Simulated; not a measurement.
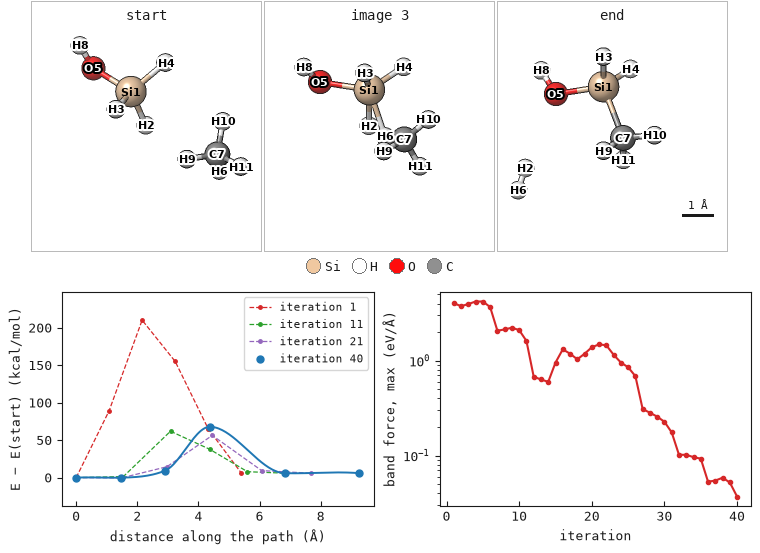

A search for the minimum-energy path of CH8OSi, made up of SiH$_{4}$O and CH4 by the nudged elastic band. Images are numbered from 0 (start) to 5 (end). The plot follows the band through its iterations. A ball-and-stick model, seen from a free direction.

These are results of an electronic-structure code, RKS PBE0-D4/def2-SVPD, not measurements. Set-up: 4 movable images; climbing image.

Did the band converge, and can the barrier be trusted?

Answer. The run is converged, with reservations. The band converged in 40 iterations. The largest component of the band force went from 4 to 0.037 eV/Å. The climbing image converged on the top of the path. The largest force component is 0.62 eV/Å at the start and 0.71 eV/Å at the end; unless such forces sit on atoms held in place, that end is no minimum, and the barrier measured from it can be far off. The first iteration put the highest image at 210.2 kcal/mol. Forward barrier 67.9 kcal/mol, backward barrier 61.9 kcal/mol, with image 3 at the top; the reaction energy is +5.9 kcal/mol.

Limits of the set-up: the start holds two separate molecules, 2.8 Å apart at their closest, whose relative position is a soft coordinate.

The run behind this (11 atoms in its input) took 3.4 min of wall time on 4 threads of Arm Neoverse V2. The command was `dft run in.yaml --threads 4 --pin off --events-out ev --progress --plain --max-ram 9574MiB`. The host was shared with other jobs. The program was a development build.
